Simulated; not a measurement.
## CHClFNSi: geometry relaxation

The run: geometry relaxation of CHClFNSi, SMILES FC1=N[SiH]1Cl. Method and program: B3LYP/6-31G*, RKS.

The geometry comes from this level: PBE0-D4/def2-TZVP. Figures and captions count atoms from 1; the log counts them from 0 in places.

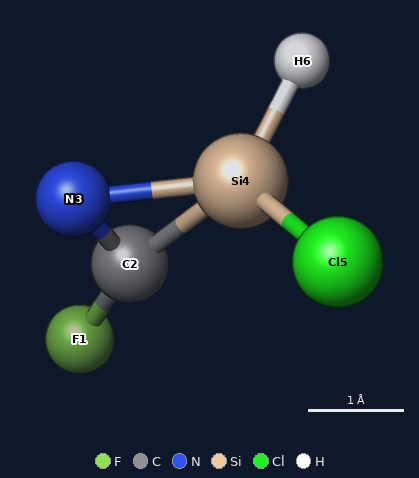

Fig. 1: The starting structure (ball-and-stick view, seen at a tilt; atoms are numbered from 1 in the order of the input).

### Summary

```json
{"quantity": "outcome", "value": "converged"}
{"quantity": "total energy", "value": "−942.975116 hartree"}
{"quantity": "basis functions", "value": "85"}
{"quantity": "largest force", "value": "0.000 eV/Å"}
{"quantity": "SCF solution under orbital rotations", "value": "stable"}
{"quantity": "HOMO", "value": "−7.36 eV"}
{"quantity": "LUMO", "value": "−0.93 eV"}
{"quantity": "dipole moment", "value": "2.12 D"}
{"quantity": "hardware", "value": "1 thread of Arm Neoverse V2, 24 GiB of memory available, shared host"}
{"quantity": "wall time", "value": "31 s"}
{"quantity": "peak memory", "value": "0.17 GiB"}
```

### Input file
```yaml
basis:
  gaussian: {orbitals: "6-31G*"}
crystal:
  periodic: [false, false, false]
  atoms:
    - {symbol: F, position_ang: [0.158300, -2.281300, -0.638700]}
    - {symbol: C, position_ang: [0.216600, -1.043700, -0.212100]}
    - {symbol: "N", position_ang: [1.240300, -0.391700, 0.161000]}
    - {symbol: Si, position_ang: [-0.233900, 0.593200, 0.234800]}
    - {symbol: Cl, position_ang: [-0.525700, 2.070200, -1.116500]}
    - {symbol: H, position_ang: [-0.813600, 0.989400, 1.525400]}
hamiltonian: {xc: {name: B3LYP}}
relax: {f_tol: 0.002}
output: {orbitals: {seedname: orbitals}}
```

Launch command:
```bash
dft run molecule.yaml --threads 1 --pin off --max-ram 3480MiB --events-out events.jsonl --progress --plain --runs-dir runs
```

### What the program printed
```
The last accepted step is kept in runs//last_step.txt (removed where the run ends without a failure and the disk answers)
Functional definition: B3LYP
  name "B3LYP"
  parameter a0 = 0.2
  parameter ax = 0.72
  parameter ac = 0.81
  exchange = (1 - a0 - ax)*slater_x + ax*b88_x + a0*exact_x
  correlation = (1 - ac)*vwn_rpa_c + ac*lyp_c
852 factors; integrals over basis functions are off by at most 4.9e-4 eV
mean field evaluation 1: about -25653.9988 eV, gradient 5.2e1 eV
mean field evaluation 2: about -25632.3791 eV, gradient 1.0e2 eV
mean field evaluation 4: about -25659.5446 eV, gradient 6.3e0 eV
mean field evaluation 8: about -25659.6368 eV, gradient 4.6e-1 eV
mean field evaluation 16: about -25659.6373 eV, gradient 2.9e-5 eV
mean field -25659.63733775 eV, -942.9742794356 hartree, gradient 2.9e-5 eV, S^2 0.000000; 0 other end points of the search recorded, 0 dependent functions left out
the calculation of the forces begins
reference -25659.63754433 eV, -942.9742870272 hartree; 27, 27 occupied and 58, 58 virtual orbitals, 852 factors
relax step   1: F+E_penalty+E_count = -25659.63733775 eV  Δ(F+E_penalty+E_count) = +0.000e0 eV  max|allowed force component| = 7.884e-1 eV/Å  Δτ_max = 0.0000 Å  (28 SCF iters, accepted)
these checks for a lower state are left out or cut short: starts, cluster_reference, orbital_swaps, neighbouring_geometries, increment
852 factors; integrals over basis functions are off by at most 4.9e-4 eV
mean field -25659.65597344 eV, -942.9749642846 hartree, gradient 1.3e-5 eV, S^2 0.000000; 0 other end points of the search recorded, 0 dependent functions left out
the calculation of the forces begins
reference -25659.65618085 eV, -942.9749719065 hartree; 27, 27 occupied and 58, 58 virtual orbitals, 852 factors
relax step   2: F+E_penalty+E_count = -25659.65597344 eV  Δ(F+E_penalty+E_count) = -1.864e-2 eV  max|allowed force component| = 3.326e-1 eV/Å  Δτ_max = 0.0300 Å  (31 SCF iters, accepted)
these checks for a lower state are left out or cut short: starts, cluster_reference, orbital_swaps, neighbouring_geometries, increment
852 factors; integrals over basis functions are off by at most 5.0e-4 eV
mean field evaluation 32: about -25659.6592 eV, gradient 1.3e-5 eV
mean field -25659.65916907 eV, -942.9750817216 hartree, gradient 1.3e-5 eV, S^2 0.000000; 0 other end points of the search recorded, 0 dependent functions left out
the calculation of the forces begins
reference -25659.65937670 eV, -942.9750893519 hartree; 27, 27 occupied and 58, 58 virtual orbitals, 852 factors
relax step   3: F+E_penalty+E_count = -25659.65916907 eV  Δ(F+E_penalty+E_count) = -3.196e-3 eV  max|allowed force component| = 1.124e-1 eV/Å  Δτ_max = 0.0071 Å  (32 SCF iters, accepted)
these checks for a lower state are left out or cut short: starts, cluster_reference, orbital_swaps, neighbouring_geometries, increment
852 factors; integrals over basis functions are off by at most 5.0e-4 eV
mean field -25659.65970860 eV, -942.9751015489 hartree, gradient 2.5e-5 eV, S^2 0.000000; 0 other end points of the search recorded, 0 dependent functions left out
the calculation of the forces begins
reference -25659.65991634 eV, -942.9751091831 hartree; 27, 27 occupied and 58, 58 virtual orbitals, 852 factors
relax step   4: F+E_penalty+E_count = -25659.65970860 eV  Δ(F+E_penalty+E_count) = -5.395e-4 eV  max|allowed force component| = 6.276e-2 eV/Å  Δτ_max = 0.0034 Å  (25 SCF iters, accepted)
these checks for a lower state are left out or cut short: starts, cluster_reference, orbital_swaps, neighbouring_geometries, increment
852 factors; integrals over basis functions are off by at most 5.0e-4 eV
mean field -25659.65975081 eV, -942.9751031002 hartree, gradient 1.0e-5 eV, S^2 0.000000; 0 other end points of the search recorded, 0 dependent functions left out
the calculation of the forces begins
reference -25659.65995843 eV, -942.9751107302 hartree; 27, 27 occupied and 58, 58 virtual orbitals, 852 factors
relax step   5: F+E_penalty+E_count = -25659.65975081 eV  Δ(F+E_penalty+E_count) = -4.221e-5 eV  max|allowed force component| = 3.391e-2 eV/Å  Δτ_max = 0.0055 Å  (25 SCF iters, accepted)
these checks for a lower state are left out or cut short: starts, cluster_reference, orbital_swaps, neighbouring_geometries, increment
852 factors; integrals over basis functions are off by at most 5.0e-4 eV
mean field -25659.65987891 eV, -942.9751078079 hartree, gradient 1.4e-5 eV, S^2 0.000000; 0 other end points of the search recorded, 0 dependent functions left out
the calculation of the forces begins
reference -25659.66008664 eV, -942.9751154419 hartree; 27, 27 occupied and 58, 58 virtual orbitals, 852 factors
relax step   6: F+E_penalty+E_count = -25659.65987891 eV  Δ(F+E_penalty+E_count) = -1.281e-4 eV  max|allowed force component| = 8.905e-3 eV/Å  Δτ_max = 0.0035 Å  (25 SCF iters, accepted)
these checks for a lower state are left out or cut short: starts, cluster_reference, orbital_swaps, neighbouring_geometries, increment
852 factors; integrals over basis functions are off by at most 5.0e-4 eV
mean field -25659.65988334 eV, -942.9751079708 hartree, gradient 2.7e-5 eV, S^2 0.000000; 0 other end points of the search recorded, 0 dependent functions left out
the calculation of the forces begins
reference -25659.66009109 eV, -942.9751156051 hartree; 27, 27 occupied and 58, 58 virtual orbitals, 852 factors
relax step   7: F+E_penalty+E_count = -25659.65988334 eV  Δ(F+E_penalty+E_count) = -4.433e-6 eV  max|allowed force component| = 2.877e-3 eV/Å  Δτ_max = 0.0008 Å  (21 SCF iters, accepted)
these checks for a lower state are left out or cut short: starts, cluster_reference, orbital_swaps, neighbouring_geometries, increment
852 factors; integrals over basis functions are off by at most 5.0e-4 eV
mean field -25659.65988371 eV, -942.9751079840 hartree, gradient 2.0e-5 eV, S^2 0.000000; 0 other end points of the search recorded, 0 dependent functions left out
the calculation of the forces begins
reference -25659.66009145 eV, -942.9751156184 hartree; 27, 27 occupied and 58, 58 virtual orbitals, 852 factors
relax step   8: F+E_penalty+E_count = -25659.65988371 eV  Δ(F+E_penalty+E_count) = -3.607e-7 eV  max|allowed force component| = 3.491e-4 eV/Å  Δτ_max = 0.0002 Å  (21 SCF iters, accepted)
852 factors; integrals over basis functions are off by at most 5.0e-4 eV
mean field evaluation 64: about -25659.5615 eV, gradient 6.6e0 eV
```

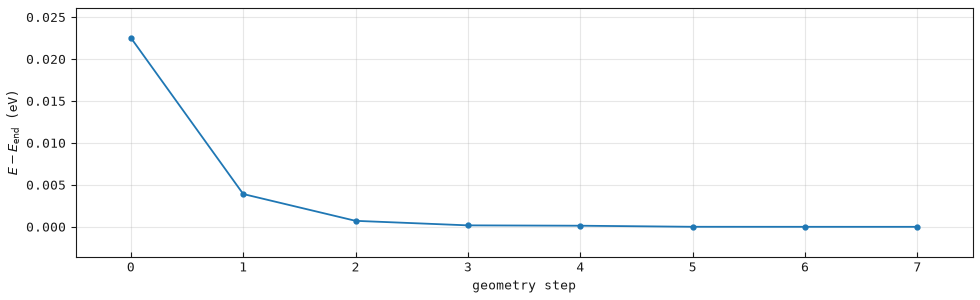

Fig. 2: Progress of the relaxation, step by step (the first geometry is step 0 here and step 1 in the log).

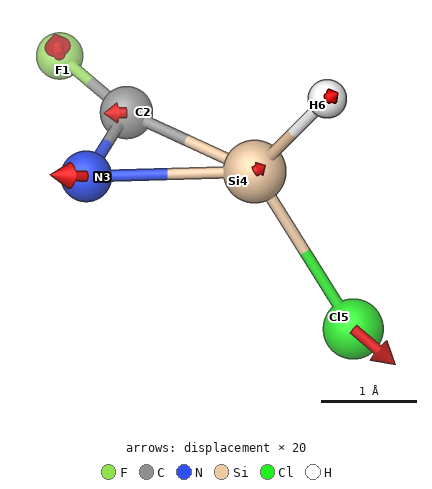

Fig. 3: The starting structure with the displacements as red arrows, magnified 20 times (ball-and-stick view, seen at a tilt). The two geometries are laid on each other by the best rigid fit. The energy falls by 0.023 eV in 7 geometry steps. The largest force component goes from 0.79 to 0.00035 eV/Å. Cl5 moves most after the best rigid fit: 0.030 Å. By element the largest moves are Cl 0.030 Å, N 0.022 Å, F 0.020 Å, C 0.013 Å, H 0.008 Å, Si 0.007 Å. Among the contacts that change: Si4–Cl5 2.023 → 2.051 Å, N3–Si4 1.774 → 1.800 Å, F1–C2 1.310 → 1.324 Å, C2–Si4 1.756 → 1.768 Å. (Atoms are counted from 1 in the order of the input.)

```
mean field -25659.65988371 eV, -942.9751079840 hartree, gradient 2.0e-5 eV, S^2 0.000000; 1 other end points of the search recorded, 0 dependent functions left out
the calculation of the forces begins
reference -25659.66009145 eV, -942.9751156184 hartree; 27, 27 occupied and 58, 58 virtual orbitals, 852 factors
Total energy: -25659.66009145 eV, -942.9751156184 hartree
Atom 0 at     0.149180    -2.297882    -0.644009 Å, force    -0.000017    -0.000205     0.000028 eV/Å
Atom 1 at     0.227756    -1.049491    -0.210874 Å, force    -0.000185     0.000002    -0.000183 eV/Å
Atom 2 at     1.259563    -0.399131     0.168670 Å, force     0.000083     0.000349     0.000054 eV/Å
Atom 3 at    -0.239583     0.595334     0.238679 Å, force    -0.000035    -0.000238     0.000280 eV/Å
Atom 4 at    -0.536612     2.094640    -1.129551 Å, force     0.000078     0.000104    -0.000086 eV/Å
Atom 5 at    -0.818303     0.992630     1.530986 Å, force     0.000077    -0.000011    -0.000093 eV/Å
Dipole moment:    -0.366145     0.126197     0.213590 e Å
```

### Trajectory as extended XYZ (Å, eV, eV/Å), 8 frames, from step=1 to step=8
```
6
Properties=species:S:1:pos:R:3:forces:R:3 step=1 energy=-25659.63734
F     0.1583   -2.2813   -0.6387   -0.1045  -0.5922  -0.2120
C     0.2166   -1.0437   -0.2121   -0.2387  -0.0651  -0.0480
N     1.2403   -0.3917    0.1610    0.7884   0.1128   0.1767
Si   -0.2339    0.5932    0.2348   -0.3406   0.1061   0.4286
Cl   -0.5257    2.0702   -1.1165   -0.0916   0.4299  -0.3787
H    -0.8136    0.9894    1.5254   -0.0131   0.0085   0.0335
6
Properties=species:S:1:pos:R:3:forces:R:3 step=2 energy=-25659.65597
F     0.1567   -2.2947   -0.6401   -0.0565  -0.2176  -0.0786
C     0.2196   -1.0501   -0.2108   -0.0008   0.0003  -0.0126
N     1.2481   -0.3957    0.1667    0.3326  -0.0515   0.0367
Si   -0.2339    0.5928    0.2378   -0.2734   0.2857   0.0293
Cl   -0.5340    2.0958   -1.1297    0.0048  -0.0300   0.0280
H    -0.8144    0.9881    1.5299   -0.0066   0.0130  -0.0028
6
Properties=species:S:1:pos:R:3:forces:R:3 step=3 energy=-25659.65917
F     0.1546   -2.3003   -0.6425   -0.0308  -0.0242  -0.0137
C     0.2227   -1.0515   -0.2120    0.0876   0.0382   0.0261
N     1.2547   -0.3983    0.1673    0.0457  -0.0716  -0.0160
Si   -0.2356    0.5952    0.2392   -0.1124   0.0860  -0.0113
Cl   -0.5365    2.0972   -1.1278    0.0071  -0.0237   0.0151
H    -0.8179    0.9938    1.5297    0.0028  -0.0049  -0.0002
6
Properties=species:S:1:pos:R:3:forces:R:3 step=4 energy=-25659.65971
F     0.1524   -2.2998   -0.6431   -0.0244   0.0052  -0.0038
C     0.2248   -1.0504   -0.2117    0.0628   0.0298   0.0226
N     1.2579   -0.3995    0.1668   -0.0219  -0.0169  -0.0064
Si   -0.2376    0.5966    0.2397   -0.0215  -0.0140  -0.0154
Cl   -0.5363    2.0957   -1.1287    0.0010  -0.0024   0.0028
H    -0.8192    0.9936    1.5309    0.0039  -0.0016   0.0002
6
Properties=species:S:1:pos:R:3:forces:R:3 step=5 energy=-25659.65975
F     0.1524   -2.2996   -0.6451   -0.0071   0.0183   0.0052
C     0.2264   -1.0506   -0.2118    0.0265   0.0037   0.0108
N     1.2562   -0.3979    0.1702    0.0027  -0.0339  -0.0158
Si   -0.2423    0.5941    0.2382   -0.0011   0.0180  -0.0061
Cl   -0.5356    2.0951   -1.1291   -0.0047  -0.0028  -0.0012
H    -0.8150    0.9950    1.5315   -0.0162  -0.0033   0.0071
6
Properties=species:S:1:pos:R:3:forces:R:3 step=6 energy=-25659.65988
F     0.1498   -2.2983   -0.6443   -0.0025   0.0058   0.0022
C     0.2275   -1.0497   -0.2110   -0.0027  -0.0002  -0.0008
N     1.2590   -0.3993    0.1690    0.0054   0.0026   0.0002
Si   -0.2397    0.5955    0.2387    0.0018  -0.0089  -0.0030
Cl   -0.5367    2.0948   -1.1295    0.0003   0.0005  -0.0008
H    -0.8178    0.9931    1.5310   -0.0022   0.0002   0.0022
6
Properties=species:S:1:pos:R:3:forces:R:3 step=7 energy=-25659.65988
F     0.1493   -2.2980   -0.6440   -0.0008   0.0008   0.0004
C     0.2277   -1.0495   -0.2108   -0.0003   0.0002  -0.0009
N     1.2595   -0.3991    0.1685    0.0006   0.0011   0.0011
Si   -0.2397    0.5954    0.2387    0.0013  -0.0029  -0.0008
Cl   -0.5365    2.0947   -1.1296   -0.0004   0.0004  -0.0001
H    -0.8183    0.9926    1.5311   -0.0002   0.0004   0.0003
6
Properties=species:S:1:pos:R:3:forces:R:3 step=8 energy=-25659.65988
F     0.1492   -2.2979   -0.6440    0.0000  -0.0002   0.0000
C     0.2278   -1.0495   -0.2109   -0.0002   0.0000  -0.0002
N     1.2596   -0.3991    0.1687    0.0001   0.0003   0.0001
Si   -0.2396    0.5953    0.2387    0.0000  -0.0002   0.0003
Cl   -0.5366    2.0946   -1.1296    0.0001   0.0001  -0.0001
H    -0.8183    0.9926    1.5310    0.0001   0.0000  -0.0001
```

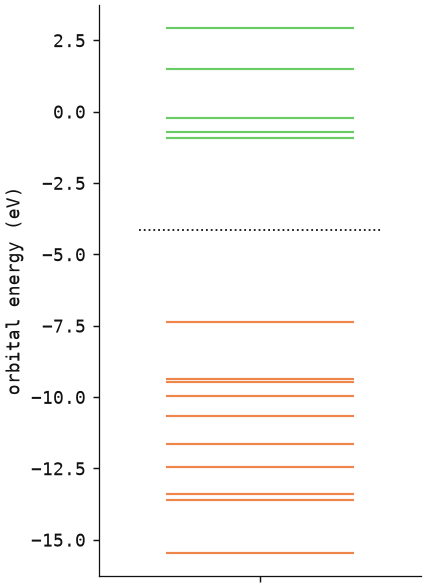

Fig. 4: Orbital energies near the frontier; the dotted line parts filled from empty levels, and levels within 0.02 eV of each other stand side by side. Highest filled −7.36 eV, lowest empty −0.93 eV, 6.43 eV apart.

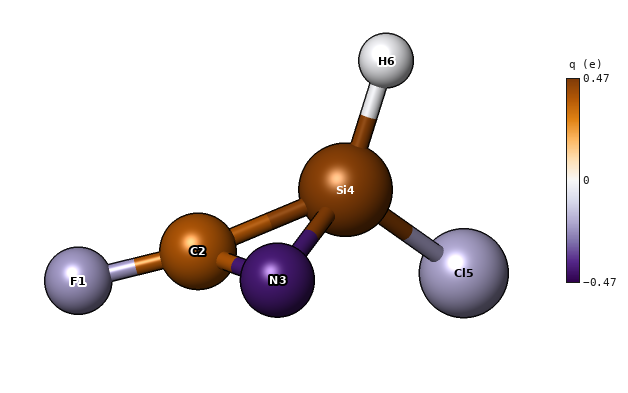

Fig. 5: Mulliken charges, as the colour of each atom (ball-and-stick view, seen at a tilt; atoms are numbered from 1 in the order of the input; Mulliken charges depend strongly on the basis). By element: F −0.22, C +0.39, N −0.41, Si +0.45, Cl −0.20 and H −0.02 e.
